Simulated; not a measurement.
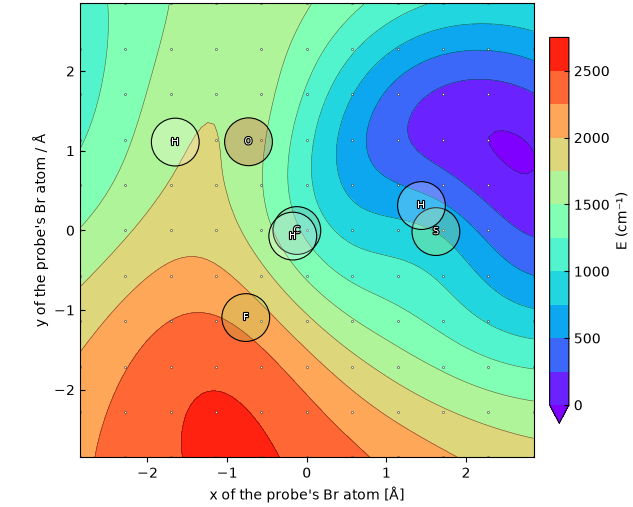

Energy landscape of CH₃FOS (SMILES OC(F)S) with the probe Br-. The probe is moved over a plane parallel to the molecule's main plane, 3.68 Å above it. First axis: x of the probe's Br atom. Second axis: y of the probe's Br atom. Nothing is relaxed (molecule and probe rigid). The grid has 11 × 11 points. Energies are in cm⁻¹, from the lowest grid point. Level of theory: RHF/def2-SVPD.

The picture shows filled contours, dots at the grid points, labelled circles for the molecule's atoms, projected on the plane. Between grid points the surface is interpolated. 

Q: Summarise what can be read from the map.

A: The lowest grid point is at x of the probe's Br atom = 2.28 Å, y of the probe's Br atom = 1.14 Å [nearest 1 H at 2.59 Å]. No other kind of well shows on this grid. The highest grid point, x of the probe's Br atom = −1.14 Å, y of the probe's Br atom = −2.85 Å [nearest 1 F at 3.98 Å], lies 2543 cm⁻¹ above the lowest. Fitted over the points near the minimum, the curvatures are about 0.042 and 0.14 eV/Å² along the soft and the stiff direction.

Grid values (cm⁻¹):

```tsv
y of the probe's Br atom ↓, x of the probe's Br atom →	−2.85	−2.28	−1.71	−1.14	−0.57	0.00	0.57	1.14	1.71	2.28	2.85
2.85	1152	1320	1505	1635	1645	1520	1311	1104	968	927	972
2.28	1136	1337	1552	1681	1629	1382	1038	734	554	516	600
1.71	1159	1386	1619	1729	1592	1214	760	404	203	148	241
1.14	1228	1463	1688	1755	1536	1078	612	307	121	0	22
0.57	1346	1569	1762	1779	1513	1058	684	511	362	137	25
0.00	1509	1717	1881	1869	1601	1197	916	831	705	420	213
−0.57	1701	1904	2059	2054	1824	1468	1204	1093	954	697	502
−1.14	1889	2093	2252	2275	2105	1802	1522	1340	1175	982	852
−1.71	2042	2237	2396	2445	2338	2106	1848	1636	1465	1318	1230
−2.28	2144	2319	2465	2528	2474	2319	2121	1935	1780	1657	1578
−2.85	2200	2350	2476	2543	2529	2438	2305	2165	2037	1931	1853
```

Each point was launched as `dft run input.yaml --threads 1 --pin off --max-ram 2560MiB --backend cpu --events-out ev --progress --plain --runs-dir out`. The whole map (121 points run) took 11 min on 1 thread of Arm Neoverse V2 (shared host).
